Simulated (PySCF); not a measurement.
## Spin–spin coupling calculation, with input and output: C₄H₂F₃NO

C₄H₂F₃NO, SMILES FC(F)(F)c1ccon1, computed with KT3/LANL2DZ indirect spin-spin coupling, non-relativistic, gas phase (PySCF 2.14.0).

Some settings of this run were made unusual or wrong on purpose. The geometry comes from this level: GFN2-xTB, altered. Figures and captions count atoms from 1; the log counts them from 0 in places.

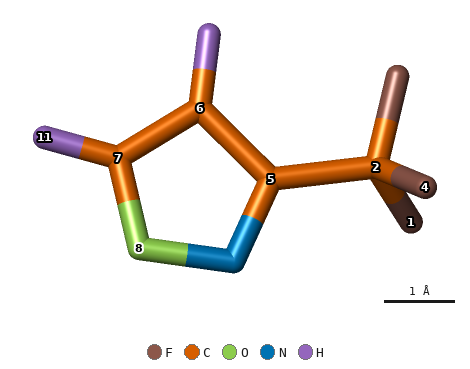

**Figure 1.** The input geometry (stick view, seen at a tilt; atoms are numbered from 1 in the order of the input).

The input:
```
{"job": {"kind": "j", "xc": "KT3", "basis": "LANL2DZ", "scf": {"level_shift": 0.9, "max_cycle": 54}}, "charge": 0, "multiplicity": 1}
F     -2.283806    -0.429211     1.282933
C     -1.728075    -0.042529     0.082406
F     -2.052060     1.290015    -0.093209
F     -2.381310    -0.741469    -0.909864
C     -0.202982    -0.249343     0.043749
C      0.821426     0.769818    -0.152598
C      2.010874     0.022713    -0.097097
O      1.716032    -1.300589     0.110826
N      0.354727    -1.468392     0.197759
H      0.676101     1.850080    -0.304938
H      3.074662     0.301658    -0.186710
```

The first line tells a small driver script what to run in PySCF; the rest is the geometry in Å.

Command:
```bash
OMP_NUM_THREADS=1 python <driver script> task.json out
```

What the program printed:
```
final grid: 112592 points
cycle   1  E = -590.2711490820  dE =  1.870e+00  |g| = 1.365e+00  |ddm| = 3.799e+00
cycle   2  E = -590.7566609741  dE = -4.855e-01  |g| = 6.144e-01  |ddm| = 1.674e+00
cycle   3  E = -590.8150446084  dE = -5.838e-02  |g| = 2.789e-01  |ddm| = 5.223e-01
cycle   4  E = -590.8295523558  dE = -1.451e-02  |g| = 1.406e-01  |ddm| = 2.541e-01
cycle   5  E = -590.8334636544  dE = -3.911e-03  |g| = 6.853e-02  |ddm| = 1.160e-01
cycle   6  E = -590.8346018507  dE = -1.138e-03  |g| = 3.373e-02  |ddm| = 6.642e-02
cycle   7  E = -590.8349566954  dE = -3.548e-04  |g| = 1.868e-02  |ddm| = 3.920e-02
cycle   8  E = -590.8350964938  dE = -1.398e-04  |g| = 1.142e-02  |ddm| = 2.465e-02
cycle   9  E = -590.8351568232  dE = -6.033e-05  |g| = 7.617e-03  |ddm| = 1.647e-02
cycle  10  E = -590.8351866710  dE = -2.985e-05  |g| = 5.578e-03  |ddm| = 1.080e-02
cycle  11  E = -590.8352028059  dE = -1.613e-05  |g| = 4.459e-03  |ddm| = 7.402e-03
cycle  12  E = -590.8352119513  dE = -9.145e-06  |g| = 3.679e-03  |ddm| = 5.144e-03
cycle  13  E = -590.8352175487  dE = -5.597e-06  |g| = 3.023e-03  |ddm| = 3.740e-03
cycle  14  E = -590.8352206214  dE = -3.073e-06  |g| = 2.712e-03  |ddm| = 2.825e-03
cycle  15  E = -590.8352226687  dE = -2.047e-06  |g| = 2.372e-03  |ddm| = 2.039e-03
cycle  16  E = -590.8352240200  dE = -1.351e-06  |g| = 2.055e-03  |ddm| = 1.549e-03
cycle  17  E = -590.8352249239  dE = -9.039e-07  |g| = 1.771e-03  |ddm| = 1.191e-03
cycle  18  E = -590.8352255502  dE = -6.263e-07  |g| = 1.504e-03  |ddm| = 9.114e-04
cycle  19  E = -590.8352259760  dE = -4.258e-07  |g| = 1.267e-03  |ddm| = 7.206e-04
cycle  20  E = -590.8352262645  dE = -2.885e-07  |g| = 1.072e-03  |ddm| = 5.636e-04
cycle  21  E = -590.8352264545  dE = -1.900e-07  |g| = 9.157e-04  |ddm| = 4.540e-04
cycle  22  E = -590.8352265904  dE = -1.359e-07  |g| = 7.720e-04  |ddm| = 3.600e-04
cycle  23  E = -590.8352266836  dE = -9.320e-08  |g| = 6.519e-04  |ddm| = 2.922e-04
cycle  24  E = -590.8352267494  dE = -6.581e-08  |g| = 5.446e-04  |ddm| = 2.350e-04
cycle  25  E = -590.8352267937  dE = -4.434e-08  |g| = 4.579e-04  |ddm| = 1.906e-04
cycle  26  E = -590.8352268252  dE = -3.142e-08  |g| = 3.823e-04  |ddm| = 1.570e-04
cycle  27  E = -590.8352268473  dE = -2.212e-08  |g| = 3.178e-04  |ddm| = 1.312e-04
cycle  28  E = -590.8352268621  dE = -1.482e-08  |g| = 2.639e-04  |ddm| = 1.076e-04
cycle  29  E = -590.8352268723  dE = -1.021e-08  |g| = 2.200e-04  |ddm| = 8.684e-05
cycle  30  E = -590.8352268794  dE = -7.058e-09  |g| = 1.833e-04  |ddm| = 7.194e-05
cycle  31  E = -590.8352268842  dE = -4.854e-09  |g| = 1.527e-04  |ddm| = 5.852e-05
cycle  32  E = -590.8352268876  dE = -3.344e-09  |g| = 1.274e-04  |ddm| = 4.835e-05
cycle  33  E = -590.8352268899  dE = -2.321e-09  |g| = 1.061e-04  |ddm| = 3.996e-05
cycle  34  E = -590.8352268915  dE = -1.613e-09  |g| = 8.821e-05  |ddm| = 3.306e-05
cycle  35  E = -590.8352268926  dE = -1.119e-09  |g| = 7.327e-05  |ddm| = 2.742e-05
cycle  36  E = -590.8352268934  dE = -7.635e-10  |g| = 6.086e-05  |ddm| = 2.277e-05
cycle  37  E = -590.8352268939  dE = -5.375e-10  |g| = 5.040e-05  |ddm| = 1.894e-05
cycle  38  E = -590.8352268943  dE = -3.611e-10  |g| = 4.184e-05  |ddm| = 1.563e-05
cycle  39  E = -590.8352268945  dE = -2.569e-10  |g| = 3.469e-05  |ddm| = 1.298e-05
cycle  40  E = -590.8352268947  dE = -1.673e-10  |g| = 2.877e-05  |ddm| = 1.076e-05
level shift removed, Fock matrix diagonalised once more
converged SCF energy = -590.8352268947

Indirect spin-spin couplings (Hz)
  i      j    bonds     total        FC       PSO       DSO        SD
  0 F    1 C    1   -378.709  -346.669   -40.568     1.547     6.981
  0 F    2 F    2     96.680    35.455   -20.519     0.238    81.506
  0 F    3 F    2     88.553    39.206   -31.305     0.216    80.436
  0 F    4 C    2     29.681    29.446    -1.692     0.255     1.672
  0 F    5 C    3      2.972     2.664     1.332    -0.137    -0.887
  0 F    7 O    4     -0.332    -1.275     0.284     0.102     0.557
  0 F    8 N    3     -0.969    -1.924     0.340    -0.053     0.668
  0 F    9 H    4     -1.124    -0.832     0.834    -0.748    -0.378
  0 F   10 H    5      0.348     1.002     0.419    -0.983    -0.091
  1 C    2 F    1   -366.759  -338.446   -37.588     1.548     7.728
  1 C    3 F    1   -378.481  -346.477   -40.537     1.547     6.986
  1 C    9 H    3      0.472     0.340     0.003     0.129         -
  2 F    3 F    2     96.591    35.504   -20.665     0.239    81.512
  2 F    4 C    2     37.339    37.996    -1.486     0.278     0.551
  2 F    5 C    3     -1.023    -0.149    -1.207     0.207     0.126
  2 F    6 C    4     -0.439    -0.465     0.281    -0.164    -0.090
  2 F    7 O    4     -3.182     0.876    -2.298     0.136    -1.895
  2 F    8 N    3     -0.322     1.958    -1.504     0.101    -0.878
  2 F    9 H    4      1.636     1.605    -1.077     1.104     0.004
  2 F   10 H    5     -0.551    -0.031     0.339    -0.815    -0.044
  3 F    4 C    2     29.718    29.489    -1.694     0.256     1.668
  3 F    5 C    3      2.949     2.662     1.319    -0.135    -0.896
  3 F    7 O    4     -0.340    -1.291     0.286     0.102     0.564
  3 F    8 N    3     -1.027    -1.969     0.330    -0.052     0.664
  3 F    9 H    4     -1.120    -0.831     0.831    -0.740    -0.380
  3 F   10 H    5      0.335     0.991     0.419    -0.981    -0.094
  4 C    9 H    2      1.921     2.739    -0.695    -0.122         -
  4 C   10 H    3      8.165     8.752    -0.129    -0.458         -
  5 C    9 H    1    234.216   233.143     0.112     0.961         -
  5 C   10 H    2     11.054    12.194    -0.723    -0.418         -
  6 C    9 H    2      8.592     9.821    -0.892    -0.338         -
  6 C   10 H    1    242.896   242.109    -0.173     0.960         -
  7 O    9 H    3     -3.366    -3.812     0.165     0.281         -
  7 O   10 H    2    -18.723   -20.151     1.299     0.129         -
  8 N    9 H    3     -0.605    -0.941     0.134     0.202         -
  8 N   10 H    3      2.287     1.623     0.415     0.249         -
  9 H   10 H    3      1.741     2.581     0.202    -1.041         -
```

Outcome:

- outcome: converged
- total energy: −590.835227 hartree
- HOMO: −7.60 eV
- LUMO: −2.78 eV
- dipole moment: 4.39 D
- hardware: 1 CPU thread, shared host
- wall time: 51 s
- peak memory: 0.46 GiB

Some settings of this run were drawn to be unusual or wrong. It converged; results that depend on the unusual settings are not reference values.

Hardware used: one thread of Arm Neoverse N1. The machine was shared with other jobs.
